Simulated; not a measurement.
**Geometry relaxation, with input and output: GaNH4O**

System: GaNH4O.
Method: RKS B3LYP/def2-SVP.

The input holds or restrains some coordinates. It belongs to a series of runs on one base structure; here: pulled along the bonds that form and break, towards end A.

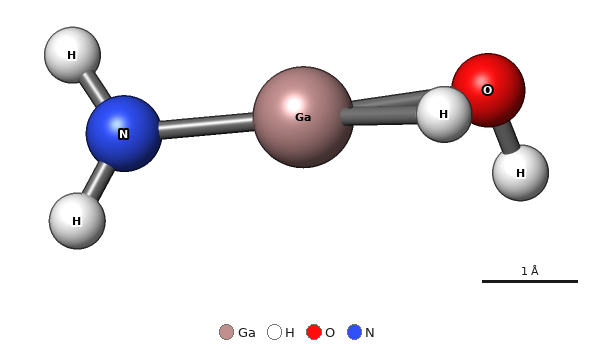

Fig. 1: The structure as given in the input (ball-and-stick view, seen at a tilt). Sticks mark near contacts. Bond lengths as drawn: Ga–H 1.77 Å, Ga–N 1.93 Å, Ga–O 1.99 Å, H–N 1.06 Å and H–O 1.01 Å.

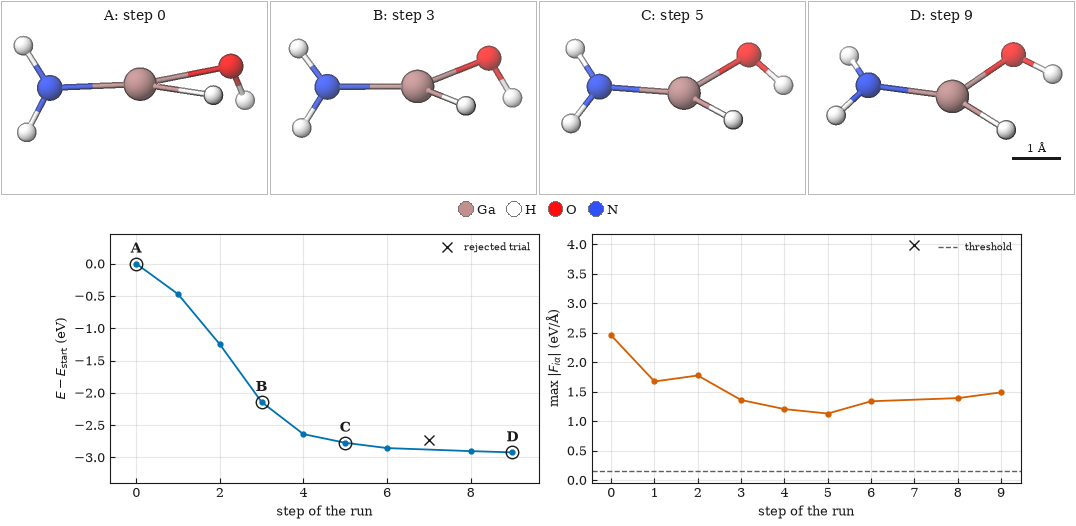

Fig. 2: Frames of the restrained relaxation (ball-and-stick view, seen at a tilt) above the curves, on which the letters mark them (the first geometry is step 0 here and step 1 in the log).

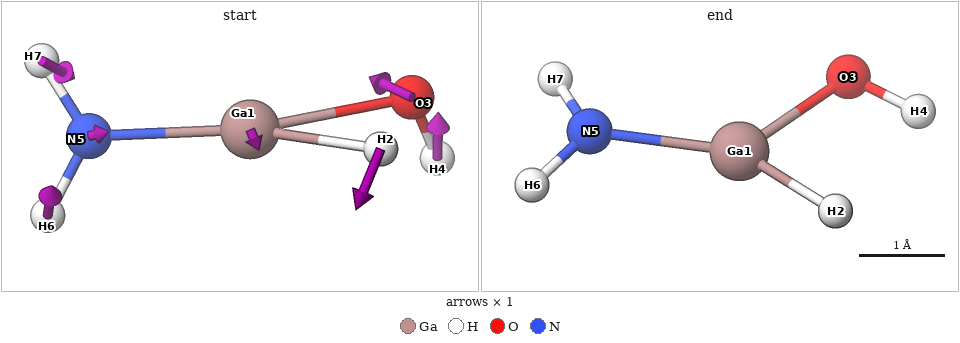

Fig. 3: Before (left) and after (right) the restrained relaxation, at one scale (ball-and-stick view, seen at a tilt). The pink arrows give the displacements, at true length. After 9 geometry steps the energy has fallen by 2.922 eV. Largest force component: 2.5 eV/Å at the start, 1.5 eV/Å at the end. The line search rejected the trial step at point 7 (counted from 0) and went back. The largest move after the best rigid fit is that of H2, 0.80 Å. By element the largest moves are H 0.80 Å, O 0.76 Å, Ga 0.28 Å, N 0.27 Å. Among the contacts that change: Ga1–H2 1.770 → 1.547 Å, Ga1–O3 1.990 → 1.782 Å, Ga1–N5 1.930 → 1.800 Å, O3–H4 1.010 → 0.966 Å. Among the angles that change: H2–Ga1–O3 42.6° → 86.1°, O3–Ga1–N5 160.0° → 127.4°, H2–Ga1–N5 157.4° → 146.3°. (Atoms are counted from 1 in the order of the input.)

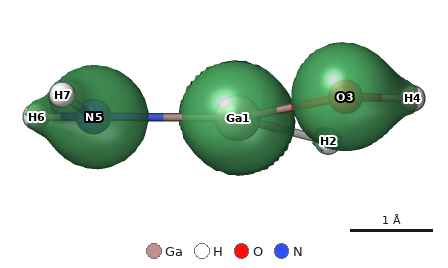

Fig. 4: Isosurface of the electron density at 1.5 e/Å³ (green), seen from the side. At this value the surface falls into four separate pieces. It is pinched off along the Ga–O (1.78 Å) and Ga–N (1.80 Å) contacts. On the grid the lowest density along these lines, outside the cores, is 0.87 e/Å³ (Ga–O, 1.78 Å), 0.93 e/Å³ (Ga–N, 1.80 Å), 2.3 e/Å³ (O–H, 0.97 Å) and 2.2 e/Å³ (N–H, 1.02 Å).

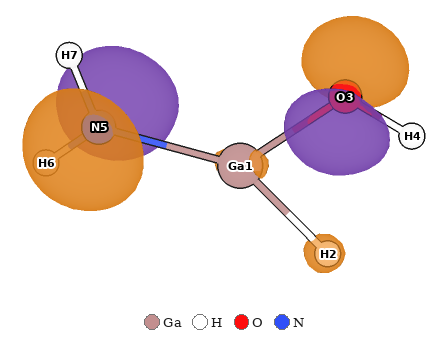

Fig. 5: The HOMO at ±0.2 Å⁻³ᐟ² (orange and purple are the two phases), seen at a tilt. Its energy is −7.08 eV.

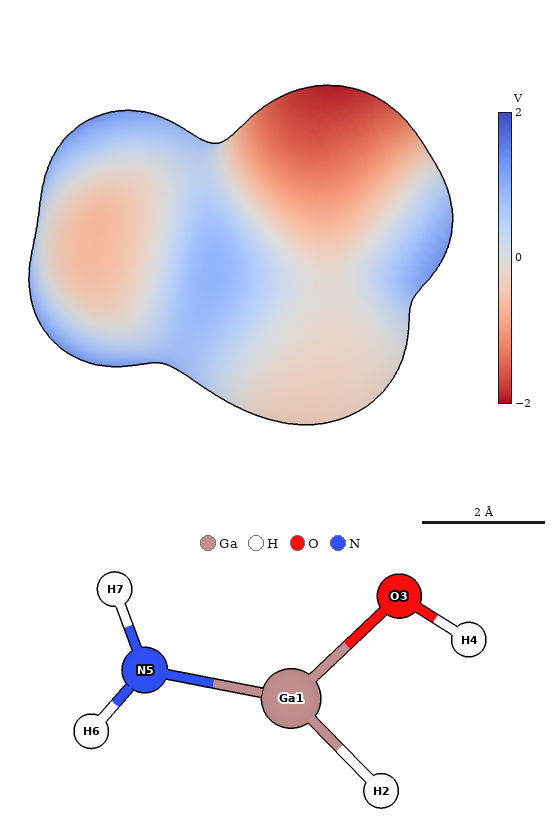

Fig. 6: The molecular electrostatic potential painted on the density surface at 0.001 e/bohr³, seen at a tilt; the colour scale runs from red (negative) to blue (positive). The bare structure is drawn below in the same view. A positive charge is drawn to the negative regions and a negative charge to the positive ones.

These pictures come from the run below.

**Input file**
```yaml
crystal:
  periodic: [false, false, false]
  atoms:
    - { symbol: Ga, position_ang: [0.0, 0.0, 0.0] }
    - { symbol: H, position_ang: [1.0752, 0.0, 1.406] }
    - { symbol: O, position_ang: [1.9596, 0.0, 0.3462] }
    - { symbol: H, position_ang: [2.2595, -0.9519, 0.1913] }
    - { symbol: "N", position_ang: [-1.6714, 0.0, -0.965] }
    - { symbol: H, position_ang: [-2.3403, -0.8164, -0.8664] }
    - { symbol: H, position_ang: [-1.9204, 0.8164, -1.5936] }
basis:
  gaussian: { orbitals: def2-SVP }
hamiltonian:
  xc: b3lyp
relax:
  f_tol: 0.15
  max_steps: 25
  restrain:
    - { distance: [1, 2], at: 2.21, k: 30.0 }
    - { distance: [0, 1], at: 1.57, k: 30.0 }
    - { distance: [0, 2], at: 1.79, k: 30.0 }
output:
  orbitals: {}
```

Run as:
```bash
dft run input.yaml --threads 2 --pin off --max-ram 3072MiB --backend cpu --events-out ev --progress --plain --runs-dir out
```

**What the program printed**
```
The last accepted step is kept in [file] (removed where the run ends without a failure and the disk answers)
Engine: dft, aarch64-unknown-linux-gnu
Functional definition: B3LYP
  parameter a0 = 0.2
  parameter ax = 0.72
  parameter ac = 0.81
  exchange = (1 - a0 - ax)*slater_x + ax*b88_x + a0*exact_x
  correlation = (1 - ac)*vwn_rpa_c + ac*lyp_c
858 factors; integrals over basis functions are off by at most 2.5e-4 eV
mean field evaluation 1: about -55957.4001 eV, gradient 7.9e1 eV
mean field evaluation 2: about -55888.8293 eV, gradient 1.7e2 eV
mean field evaluation 4: about -55969.2789 eV, gradient 1.2e1 eV
mean field evaluation 8: about -55969.6032 eV, gradient 2.6e-1 eV
mean field evaluation 16: about -55969.6033 eV, gradient 2.6e-5 eV
mean field -55969.60326438 eV, -2056.8449824063 hartree, gradient 2.6e-5 eV, S^2 0.000000; 0 other end points of the search recorded, 0 dependent functions left out
the calculation of the forces begins
reference -55969.60349465 eV, -2056.8449908684 hartree; 25, 25 occupied and 55, 55 virtual orbitals, 858 factors
relax step   1: F+E_penalty+E_count = -55969.60326438 eV  Δ(F+E_penalty+E_count) = +0.000e0 eV  max|allowed force component| = 2.456e0 eV/Å  E_restraint = 11.52469090 eV  max|allowed force component, restraints' pulls added| = 2.042e1 eV/Å  Δτ_max = 0.0000 Å  (27 SCF iters, accepted)
  distance H 1 - O 2 = 1.3803 Å
  distance Ga 0 - H 1 = 1.7700 Å
  distance Ga 0 - O 2 = 1.9899 Å
these checks for a lower state are left out or cut short: starts, cluster_reference, orbital_swaps, neighbouring_geometries, increment
858 factors; integrals over basis functions are off by at most 3.1e-4 eV
mean field -55970.07471325 eV, -2056.8623078326 hartree, gradient 1.4e-5 eV, S^2 0.000000; 0 other end points of the search recorded, 0 dependent functions left out
[... from here on the field's lines of each further geometry are left out, up to the last ...]
relax step   2: F+E_penalty+E_count = -55970.07471325 eV  Δ(F+E_penalty+E_count) = -4.714e-1 eV  max|allowed force component| = 1.673e0 eV/Å  E_restraint = 4.08970945 eV  max|allowed force component, restraints' pulls added| = 1.304e1 eV/Å  Δτ_max = 0.1949 Å  (36 SCF iters, accepted)
relax step   3: F+E_penalty+E_count = -55970.85262612 eV  Δ(F+E_penalty+E_count) = -7.779e-1 eV  max|allowed force component| = 1.775e0 eV/Å  E_restraint = 0.62407216 eV  max|allowed force component, restraints' pulls added| = 5.333e0 eV/Å  Δτ_max = 0.1949 Å  (35 SCF iters, accepted)
relax step   4: F+E_penalty+E_count = -55971.74657670 eV  Δ(F+E_penalty+E_count) = -8.940e-1 eV  max|allowed force component| = 1.359e0 eV/Å  E_restraint = 0.04822949 eV  max|allowed force component, restraints' pulls added| = 1.264e0 eV/Å  Δτ_max = 0.1983 Å  (31 SCF iters, accepted)
relax step   5: F+E_penalty+E_count = -55972.24291562 eV  Δ(F+E_penalty+E_count) = -4.963e-1 eV  max|allowed force component| = 1.205e0 eV/Å  E_restraint = 0.12241975 eV  max|allowed force component, restraints' pulls added| = 1.017e0 eV/Å  Δτ_max = 0.1946 Å  (31 SCF iters, accepted)
relax step   6: F+E_penalty+E_count = -55972.37696622 eV  Δ(F+E_penalty+E_count) = -1.341e-1 eV  max|allowed force component| = 1.129e0 eV/Å  E_restraint = 0.11794428 eV  max|allowed force component, restraints' pulls added| = 9.981e-1 eV/Å  Δτ_max = 0.1993 Å  (29 SCF iters, accepted)
relax step   7: F+E_penalty+E_count = -55972.45884397 eV  Δ(F+E_penalty+E_count) = -8.188e-2 eV  max|allowed force component| = 1.337e0 eV/Å  E_restraint = 0.08725862 eV  max|allowed force component, restraints' pulls added| = 6.249e-1 eV/Å  Δτ_max = 0.1756 Å  (28 SCF iters, accepted)
relax step   8: F+E_penalty+E_count = -55972.33158256 eV  Δ(F+E_penalty+E_count) = +1.273e-1 eV  max|allowed force component| = 3.992e0 eV/Å  E_restraint = 0.07787560 eV  max|allowed force component, restraints' pulls added| = 3.992e0 eV/Å  Δτ_max = 0.1924 Å  (31 SCF iters, rejected (line search))
relax step   9: F+E_penalty+E_count = -55972.50594611 eV  Δ(F+E_penalty+E_count) = -4.710e-2 eV  max|allowed force component| = 1.391e0 eV/Å  E_restraint = 0.08475243 eV  max|allowed force component, restraints' pulls added| = 3.552e-1 eV/Å  Δτ_max = 0.0962 Å  (28 SCF iters, accepted)
the calculation of the forces begins
reference -55972.52591698 eV, -2056.9523879082 hartree; 25, 25 occupied and 55, 55 virtual orbitals, 858 factors
relax step  10: F+E_penalty+E_count = -55972.52569295 eV  Δ(F+E_penalty+E_count) = -1.975e-2 eV  max|allowed force component| = 1.488e0 eV/Å  E_restraint = 0.07783443 eV  max|allowed force component, restraints' pulls added| = 1.472e-1 eV/Å  Δτ_max = 0.1000 Å  (28 SCF iters, accepted)
  distance H 1 - O 2 = 2.2777 Å
  distance Ga 0 - H 1 = 1.5467 Å
  distance Ga 0 - O 2 = 1.7818 Å
858 factors; integrals over basis functions are off by at most 4.6e-4 eV
mean field -55972.52569295 eV, -2056.9523796753 hartree, gradient 1.2e-5 eV, S^2 0.000000; 1 other end points of the search recorded, 0 dependent functions left out
the calculation of the forces begins
reference -55972.52591698 eV, -2056.9523879082 hartree; 25, 25 occupied and 55, 55 virtual orbitals, 858 factors
Total energy: -55972.52591698 eV, -2056.9523879082 hartree
Atom 0 at     0.031211    -0.226900     0.145663 Å, force     0.479193    -0.106891     0.599567 eV/Å
Atom 1 at     0.618842    -0.576545     1.532996 Å, force    -1.196145    -0.362570     0.985566 eV/Å
Atom 2 at     1.720808    -0.020655    -0.381274 Å, force     0.763095     0.370036    -1.488241 eV/Å
Atom 3 at     2.268424    -0.326002     0.352975 Å, force    -0.065841     0.094458    -0.084125 eV/Å
Atom 4 at    -1.458549     0.081932    -0.815587 Å, force    -0.100348     0.008179    -0.127784 eV/Å
Atom 5 at    -2.385382    -0.201543    -0.510807 Å, force     0.109658     0.059240    -0.032178 eV/Å
Atom 6 at    -1.433154     0.317813    -1.805465 Å, force     0.010389    -0.062451     0.147196 eV/Å
Dipole moment:    -0.472350    -0.132059     0.035131 e Å
```

**Trajectory as extended XYZ (Å, eV, eV/Å), 10 frames, from step=1 to step=10**
```
7
Properties=species:S:1:pos:R:3:forces:R:3 step=1 energy=-55969.60326
Ga    0.0000    0.0000    0.0000   -2.4556  -0.0603   0.8640
H     1.0752    0.0000    1.4060    0.3058  -0.2137  -0.8139
O     1.9596    0.0000    0.3462    1.1404  -1.0211  -0.2712
H     2.2595   -0.9519    0.1913   -0.1186   1.1083   0.3771
N    -1.6714    0.0000   -0.9650    0.4176   0.3470  -0.3513
H    -2.3403   -0.8164   -0.8664    0.8112   1.5075  -0.4742
H    -1.9204    0.8164   -1.5936   -0.1008  -1.6677   0.6695
7
Properties=species:S:1:pos:R:3:forces:R:3 step=2 energy=-55970.07471
Ga    0.0494   -0.0003    0.0628   -0.5897  -0.1894   0.8783
H     0.9078    0.0008    1.5058   -1.6733  -0.0038   0.2086
O     2.0111    0.0037    0.1730    0.2533  -1.0082  -1.6559
H     2.2725   -0.9596    0.1874   -0.1300   1.0514  -0.1432
N    -1.6396    0.0028   -0.9552    1.0901   0.1583   0.2989
H    -2.3215   -0.7914   -0.8712    0.8445   1.1981  -0.1652
H    -1.9175    0.7920   -1.5841    0.2050  -1.2065   0.5787
7
Properties=species:S:1:pos:R:3:forces:R:3 step=3 energy=-55970.85263
Ga    0.1229   -0.0076    0.1037   -0.3971  -0.1808   0.1901
H     0.7421    0.0024    1.6084   -1.7749  -0.0519   0.3517
O     2.0308   -0.0087    0.0070   -0.5264  -0.3393  -1.7165
H     2.2689   -0.9442    0.1765   -0.0072   0.4470  -0.0945
N    -1.6002    0.0044   -0.9382    1.4415   0.0438   0.7089
H    -2.2982   -0.7676   -0.8681    0.8448   0.8860   0.0712
H    -1.9041    0.7695   -1.5707    0.4193  -0.8049   0.4891
7
Properties=species:S:1:pos:R:3:forces:R:3 step=4 energy=-55971.74658
Ga    0.1349   -0.0415    0.1272   -0.9049   0.0737   0.0470
H     0.5841   -0.0149    1.6424   -1.3589  -0.2079   0.5837
O     1.9330   -0.0118   -0.1654    0.5009  -1.1461  -1.2751
H     2.2365   -0.9000    0.1691   -0.2119   1.2442  -0.3149
N    -1.5046    0.0070   -0.8937    1.2179  -0.0097   0.6273
H    -2.2155   -0.7280   -0.8174    0.3802   0.3317   0.1980
H    -1.8062    0.7373   -1.5437    0.3767  -0.2860   0.1340
7
Properties=species:S:1:pos:R:3:forces:R:3 step=5 energy=-55972.24292
Ga    0.0791   -0.0906    0.1285    0.2481   0.0093   0.6278
H     0.5509   -0.1725    1.6052   -1.1440  -0.3356   0.8837
O     1.8145   -0.0251   -0.3093    0.9094  -0.5279  -1.2046
H     2.2222   -0.7231    0.2489   -0.1768   0.7871  -0.3032
N    -1.4375    0.0081   -0.8620   -0.4421   0.0163  -0.2670
H    -2.2279   -0.6230   -0.6768    0.3877   0.5409  -0.0137
H    -1.6391    0.6743   -1.6160    0.2177  -0.4900   0.2771
7
Properties=species:S:1:pos:R:3:forces:R:3 step=6 energy=-55972.37697
Ga    0.0734   -0.1849    0.0965    0.3196   0.2122   0.6369
H     0.5447   -0.3021    1.5675   -1.1252  -0.4744   0.8941
O     1.8003   -0.0020   -0.3314    0.9373  -0.3365  -1.1295
H     2.2551   -0.5878    0.3083   -0.1990   0.6264  -0.3645
N    -1.4446    0.0103   -0.8625   -0.2430  -0.0095  -0.1226
H    -2.2948   -0.4734   -0.5633    0.2300   0.3796  -0.1631
H    -1.5720    0.5879   -1.6967    0.0804  -0.3977   0.2486
7
Properties=species:S:1:pos:R:3:forces:R:3 step=7 energy=-55972.45884
Ga    0.0538   -0.1953    0.1104    0.4134   0.0162   0.7013
H     0.5763   -0.4344    1.5503   -1.1798  -0.4221   0.9053
O     1.7677   -0.0065   -0.3502    0.9056   0.0452  -1.3374
H     2.2721   -0.4825    0.3319   -0.2108   0.3617  -0.2386
N    -1.4737    0.1070   -0.8051   -0.1064   0.1402  -0.5840
H    -2.3256   -0.3859   -0.5409    0.1121   0.1999  -0.0714
H    -1.5085    0.4457   -1.7780    0.0659  -0.3411   0.6249
7
Properties=species:S:1:pos:R:3:forces:R:3 step=8 energy=-55972.33158 accepted=F
Ga    0.0287   -0.1959    0.1113    0.6400  -0.2625   0.9054
H     0.6063   -0.5823    1.5046   -1.2390  -0.2417   0.8917
O     1.7261   -0.0764   -0.4164    1.7986  -0.0022   0.0462
H     2.2658   -0.3040    0.4036   -1.0496   0.4601  -1.6456
N    -1.4760    0.1732   -0.8028    0.1593  -0.3296   3.4542
H    -2.3429   -0.2553   -0.5410   -0.5422  -0.2040   0.3398
H    -1.4458    0.2887   -1.7407    0.2329   0.5798  -3.9916
7
Properties=species:S:1:pos:R:3:forces:R:3 step=9 energy=-55972.50595
Ga    0.0394   -0.2146    0.1359    0.4135  -0.0086   0.5610
H     0.6024   -0.5080    1.5476   -1.1925  -0.3992   0.9460
O     1.7368   -0.0085   -0.3678    0.8481   0.2099  -1.3908
H     2.2683   -0.4060    0.3381   -0.1269   0.2220  -0.1664
N    -1.4630    0.1012   -0.8132   -0.0974   0.0147  -0.2400
H    -2.3543   -0.2956   -0.5243    0.0988   0.1346  -0.0650
H    -1.4674    0.3797   -1.7977    0.0564  -0.1734   0.3552
7
Properties=species:S:1:pos:R:3:forces:R:3 step=10 energy=-55972.52569
Ga    0.0312   -0.2269    0.1457    0.4792  -0.1069   0.5996
H     0.6188   -0.5765    1.5330   -1.1961  -0.3626   0.9856
O     1.7208   -0.0207   -0.3813    0.7631   0.3700  -1.4882
H     2.2684   -0.3260    0.3530   -0.0658   0.0945  -0.0841
N    -1.4585    0.0819   -0.8156   -0.1003   0.0082  -0.1278
H    -2.3854   -0.2015   -0.5108    0.1097   0.0592  -0.0322
H    -1.4332    0.3178   -1.8055    0.0104  -0.0625   0.1472
```

**Results in brief**

```tsv
quantity	value
outcome	converged under the restraints of the input
total energy	−55972.5259 eV
mean-field energy	−55972.5259 eV
largest force (length of the vector) at the end, held atoms and coordinates included	1.713 eV/Å
hardware	2 threads of Arm Neoverse V2, 24 GiB of memory available, shared host
wall time	15 s (CPU time 28 s)
peak memory	0.15 GiB
```
